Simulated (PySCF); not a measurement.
## C$_{3}$H$_{5}$F$_{2}$N: NMR shielding calculation

- system: C$_{3}$H$_{5}$F$_{2}$N
- method: GIAO CAM-B3LYP/cc-pVDZ NMR shielding, non-relativistic, IEF-PCM tetrahydrofuran (PySCF 2.14.0)

The geometry comes from this level: GFN2-xTB. It belongs to a series of runs on one base structure; here: solvent tetrahydrofuran; CAM-B3LYP/cc-pVDZ; conv 1e-08; aux def2-universal-jkfit. Figures and captions count atoms from 1; the log counts them from 0 in places.

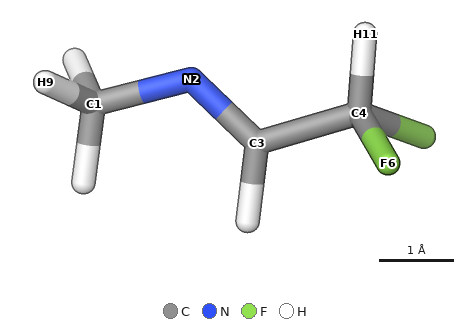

Figure 1. The structure (stick view, seen at a tilt; atoms are numbered from 1 in the order of the input).

### Results in brief

- outcome: converged
- total energy: −371.616040 hartree
- HOMO: −8.91 eV
- LUMO: 0.86 eV
- dipole moment: 2.59 D
- isotropic shielding, C: 42.6 to 151.4 ppm
- isotropic shielding, N: −98.2 ppm
- isotropic shielding, F: 331.7 to 331.8 ppm
- isotropic shielding, H: 24.0 to 28.5 ppm
- hardware: 1 CPU thread, shared host
- wall time: 8.5 s
- peak memory: 0.63 GiB

Settings chosen away from the usual ones: solvent tetrahydrofuran; CAM-B3LYP/cc-pVDZ; conv 1e-08; aux def2-universal-jkfit.

### Input file
```
{"job": {"kind": "nmr", "xc": "CAM-B3LYP", "basis": "cc-pVDZ", "solvent": "tetrahydrofuran", "pop": false, "scf": {"conv": 1e-08, "aux": "def2-universal-jkfit"}}, "charge": 0, "multiplicity": 1}
C      1.904984    -0.046899     0.170630
N      0.536453     0.092228     0.537693
C     -0.377935    -0.045270    -0.305722
C     -1.808001     0.107118     0.129152
F     -2.506918    -1.023406    -0.143908
F     -2.413875     1.098039    -0.572441
H      2.332539    -0.838900     0.785826
H      2.059603    -0.274057    -0.891020
H      2.414595     0.881125     0.430741
H     -0.233387    -0.275208    -1.368463
H     -1.902634     0.327903     1.201548
```

The first line tells a small driver script what to run in PySCF; the rest is the geometry in Å.

Launch command:
```bash
OMP_NUM_THREADS=1 python <driver script> task.json out
```

### What the program printed
```
final grid: 94688 points
cycle   1  E = -371.5066453453  dE =  8.997e-01  |g| = 7.728e-01  |ddm| = 5.773e+00
cycle   2  E = -371.4590468297  dE =  4.760e-02  |g| = 9.717e-01  |ddm| = 2.124e+00
cycle   3  E = -371.6154216075  dE = -1.564e-01  |g| = 5.096e-02  |ddm| = 1.167e+00
cycle   4  E = -371.6157753048  dE = -3.537e-04  |g| = 3.554e-02  |ddm| = 1.082e-01
cycle   5  E = -371.6160272909  dE = -2.520e-04  |g| = 7.210e-03  |ddm| = 5.354e-02
cycle   6  E = -371.6160388746  dE = -1.158e-05  |g| = 2.146e-03  |ddm| = 1.275e-02
cycle   7  E = -371.6160399431  dE = -1.069e-06  |g| = 4.881e-04  |ddm| = 3.950e-03
cycle   8  E = -371.6160400254  dE = -8.229e-08  |g| = 1.296e-04  |ddm| = 1.256e-03
cycle   9  E = -371.6160400297  dE = -4.303e-09  |g| = 4.894e-05  |ddm| = 2.846e-04
converged SCF energy = -371.6160400297

GIAO shielding tensors (ppm)
atom      isotropic    diamagn.    paramagn.     s11        s22        s33       span
  0 C      151.412     247.829     -96.417    129.307    135.525    189.405     60.098
  1 N      -98.231     322.731    -420.962   -456.513   -116.089    277.910    734.423
  2 C       42.561     259.252    -216.691    -50.856     61.818    116.720    167.576
  3 C       80.626     246.160    -165.534     67.403     85.067     89.408     22.005
  4 F      331.842     469.494    -137.651    234.531    348.810    412.186    177.655
  5 F      331.697     469.466    -137.769    234.205    348.665    412.222    178.017
  6 H       27.864      29.141      -1.277     25.350     26.662     31.581      6.231
  7 H       28.468      30.792      -2.323     26.115     27.420     31.870      5.755
  8 H       27.855      29.128      -1.273     25.337     26.668     31.561      6.224
  9 H       23.994      33.056      -9.062     22.521     24.295     25.165      2.644
 10 H       25.761      29.265      -3.504     23.974     24.862     28.447      4.473
```

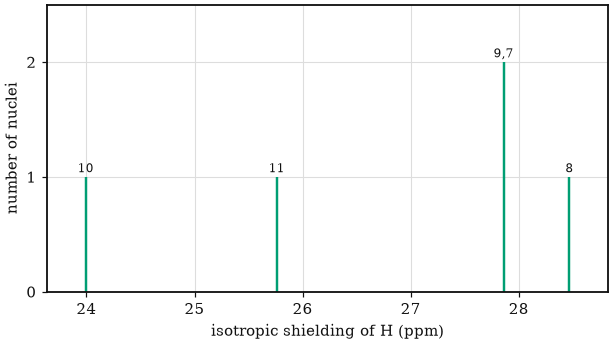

Figure 2. Isotropic shieldings of the hydrogen nuclei in this fixed geometry, labelled by atom number; shielding grows to the right, so chemical shift grows to the left. The least shielded is H10 (24.0 ppm), the most shielded H8 (28.5 ppm).

Hardware: one thread of Arm Neoverse V1. The machine was shared with other jobs.
